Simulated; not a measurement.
# Phonon branches of Y₂CO₂

A single layer of Y₂CO₂ with a hexagonal cell, 5.0 Å from its lowest to its highest nuclei, a = 3.492 Å in the plane. The plot shows phonons computed with PBEsol by density-functional perturbation theory on 6 × 6 × 1 wavevectors (a plane-wave cutoff of 420 eV and 12 × 12 × 1 k-points). The density of states is smoothed a little.

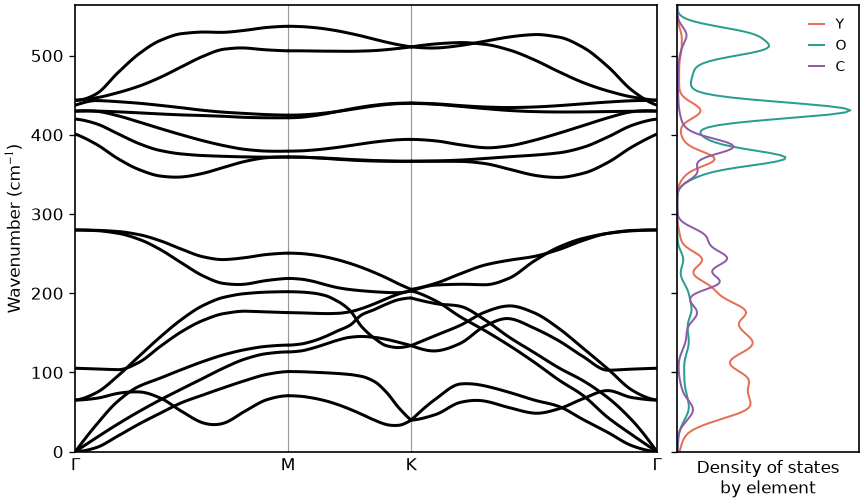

**How many atoms does the primitive cell hold, judging by the number of branches?** Five: there are 15 branches, three for each atom.

**What is the widest gap in the spectrum on these lines?** It runs from 280 to 346 cm⁻¹, with eight branches below it.

**What is the highest frequency on the path, in cm⁻¹ and in THz?** 537 cm⁻¹, which is 16.10 THz.

Under the gap Y carries about 65 % of the kinetic energy, over it O carries about 75 %.

Run time: 24 min on 4 threads of Arm Neoverse V2, shared host (DFPT phonons, PBEsol, Y2CO2, 5 atoms, k-mesh 12×12×1, cutoff 420 eV, q-mesh 6×6×1).
